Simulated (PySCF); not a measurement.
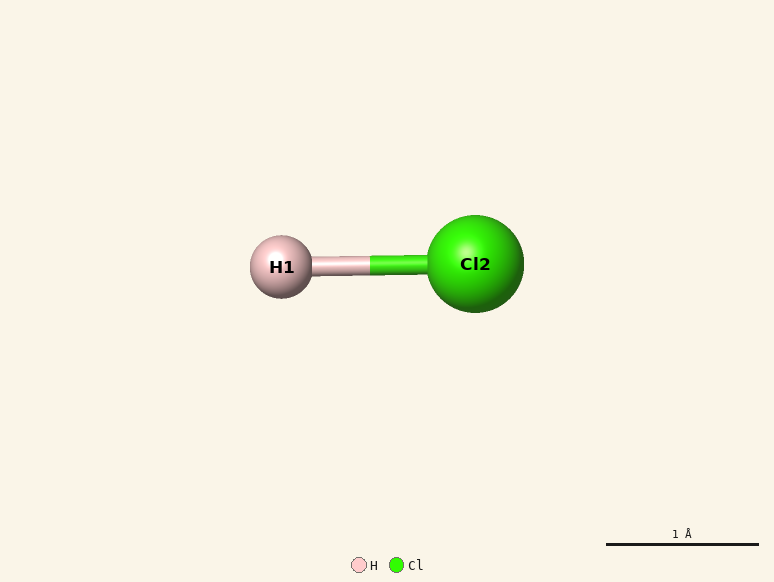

The atoms are numbered. Computed geometry: PBE0-D4/def2-TZVP optimisation. No frequency run is at hand to confirm it as a minimum.

Which atoms are bonded, and how long are the bonds?

```tsv
bond	length (Å)
H1–Cl2	1.279
```

Time and hardware: a run of the PBE0-D4/def2-TZVP relaxation behind this (2 atoms in its input) took 2.1 s of wall time on 4 threads of AMD EPYC 9B14. The host was shared with other jobs, which can slow a run.
